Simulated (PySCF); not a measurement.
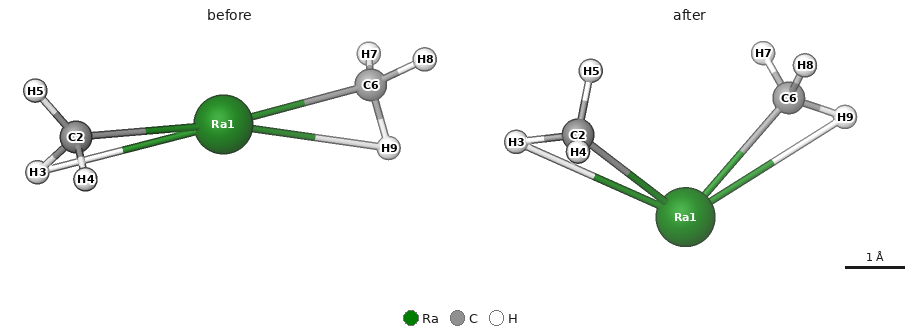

The structure of C₂H₆Ra before (left) and after (right) a relaxation, at one scale.

Style: ball-and-stick. Shown at a tilt.

The start is a saddle point found before, displaced along its imaginary mode.

All numbers below come from RKS PBE, Ra CRENBL with ECP78, C def2-SVP, H def2-SVP; non-relativistic Hamiltonian with scalar-relativistic core potentials; density fitting (PySCF).

Input
```
mol = gto.M(atom='''
Ra    -0.00503    -0.02518     0.00000
C      0.04226     0.21153     2.92961
H     -0.86299    -0.40779     3.23952
H      0.90352    -0.40761     3.31831
H      0.02042     1.12061     3.62044
C      0.04226     0.21147    -2.92962
H     -0.86210     0.61170    -3.46721
H      0.90264     0.61152    -3.54601
H      0.02042    -0.91823    -3.16506''',
    basis={'Ra': 'CRENBL', 'C': 'def2-SVP', 'H': 'def2-SVP'},
    ecp={'Ra': 'CRENBL'},
    charge=0, spin=0)
mf = dft.RKS(mol, xc='PBE')
mf.grids.atom_grid = (50, 194)  # f atoms: at least (60, 302), unpruned
mf = mf.density_fit()  # Ra AutoAux, C def2-universal-JKFIT, H def2-universal-JKFIT
mf.conv_tol = 1e-08; mf.max_cycle = 55
mf.kernel(dm0)
# quasi-Newton relaxation in Cartesian coordinates to a largest gradient under 0.00045 Eh/bohr, steps kept in the point group
```

Command:
```bash
OMP_NUM_THREADS=2 python run.py
```

> Summarise the run.

The energy falls by 17.7 kcal/mol in 23 geometry steps. The largest force component goes from 0.73 to 0.016 eV/Å. The largest move after the best rigid fit is that of H5, 1.89 Å. By element the largest moves are H 1.89 Å, Ra 1.64 Å, C 0.84 Å. Some distances before and after: Ra1–C2 2.940 → 2.751 Å, Ra1–H9 3.289 → 3.376 Å, C6–H9 1.154 → 1.117 Å, C2–H3 1.140 → 1.117 Å. Bond angles that change, for instance: C2–Ra1–C6 170.6° → 99.2°, Ra1–C2–H5 131.8° → 111.0°, Ra1–C6–H9 97.1° → 114.9°. Cost: 78 s on 2 threads of Arm Neoverse V1, on a shared host, peak memory 1.2 GiB.
